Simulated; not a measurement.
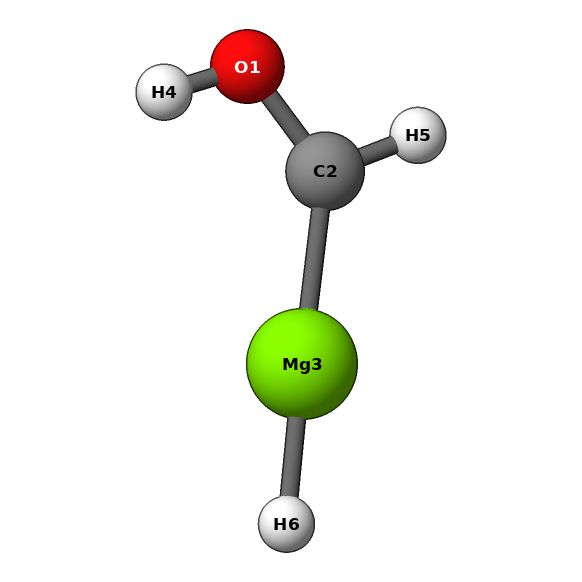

The questions are on Mulliken charges. Charge 0, doublet. The geometry was computed by an optimisation with PBE0-D4/def2-TZVP. No frequency run is at hand to confirm it as a minimum. Level of theory: UKS PBE0-D4/def2-TZVP.

Give the Mulliken charges atom by atom.

```tsv
atom	value (e)
O1	−0.36
C2	−0.33
Mg3	0.37
H4	0.32
H5	0.13
H6	−0.13
```

Mulliken values depend strongly on the basis set and can even reverse the polarity of a bond.

A run of the PBE0-D4/def2-TZVP relaxation behind this (6 atoms in its input) took 40 s of wall time on 2 threads of Intel Xeon Platinum 8259CL. The host was shared with other jobs. The program was a development build.
